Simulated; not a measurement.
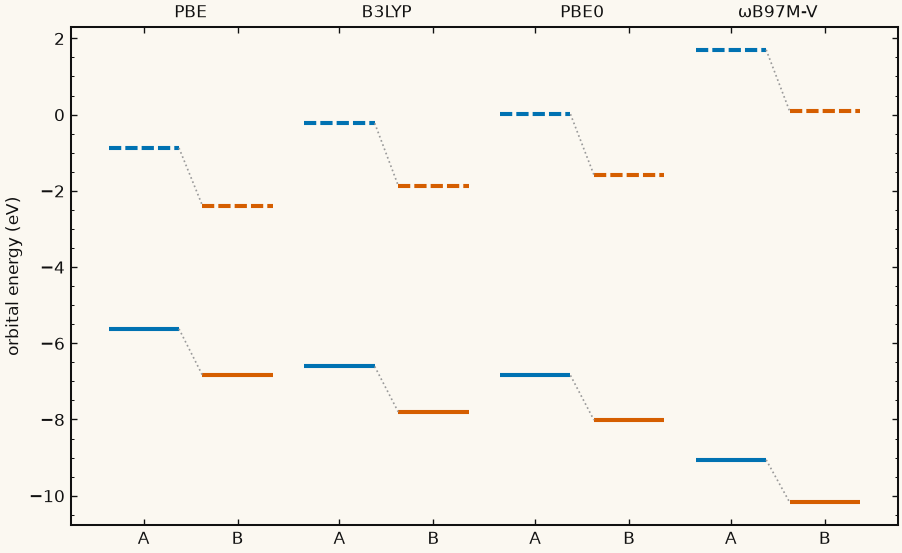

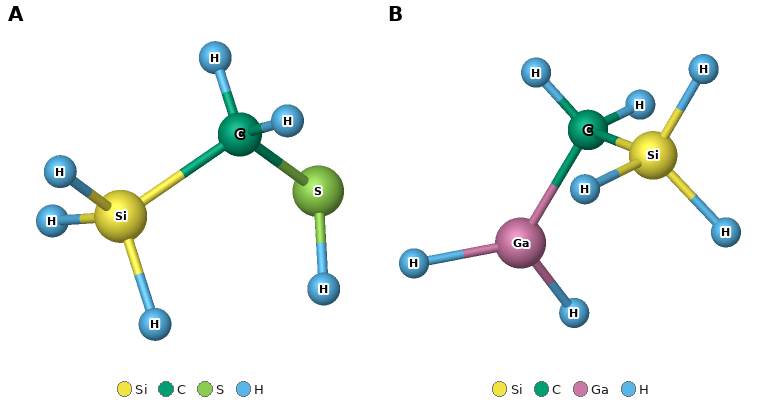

One change: A, CH₆SSi (SMILES [SiH3]CS), becomes B, CH₇GaSi (SMILES [SiH3][CH2][GaH2]). SH on C is replaced by GaH₂. HOMO (solid) and LUMO (dashed) computed in def2-TZVPP at PBE0-D4/def2-TZVP geometries, both minima by their frequencies, gas phase. Empty levels above zero depend strongly on the basis.

> What does the change do to HOMO and LUMO?

PBE: the HOMO falls by 1.22 eV, the LUMO falls by 1.52 eV, and the separation goes from 4.75 to 4.45 eV. B3LYP: the HOMO falls by 1.19 eV, the LUMO falls by 1.63 eV, and the separation goes from 6.38 to 5.94 eV. PBE0: the HOMO falls by 1.17 eV, the LUMO falls by 1.59 eV, and the separation goes from 6.85 to 6.43 eV. ωB97M-V: the HOMO falls by 1.11 eV, the LUMO falls by 1.61 eV, and the separation goes from 10.76 to 10.26 eV.

> Do the functionals agree on the effect?

They agree on the direction for both levels; the HOMO shift lies between −1.22 and −1.11 eV and the LUMO shift between −1.63 and −1.52 eV, while the separations themselves differ by up to 6.0 eV between functionals.
